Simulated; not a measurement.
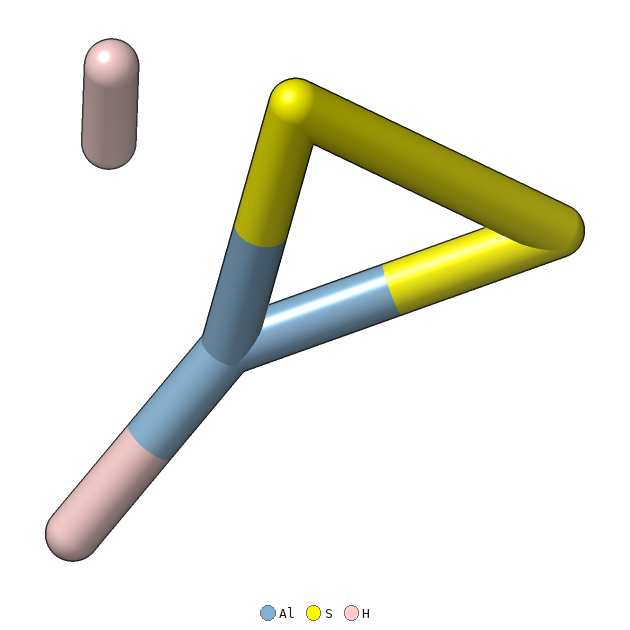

Computed geometry: PBE0-D4/def2-TZVP optimisation. No frequency run is at hand to confirm it as a minimum. Level of theory: RKS PBE0-D4/def2-TZVPP.

Predict the main results.

The species is AlH₃S₂.
- HOMO energy (Kohn–Sham orbital): −6.08 eV
- LUMO energy (Kohn–Sham orbital): −1.40 eV
- HOMO–LUMO gap: 4.68 eV

The PBE0-D4/def2-TZVPP run behind this (6 atoms in its input) needed 2.1 s on 2 threads of Arm Neoverse V2. The host was shared with other jobs. The program was a development build.
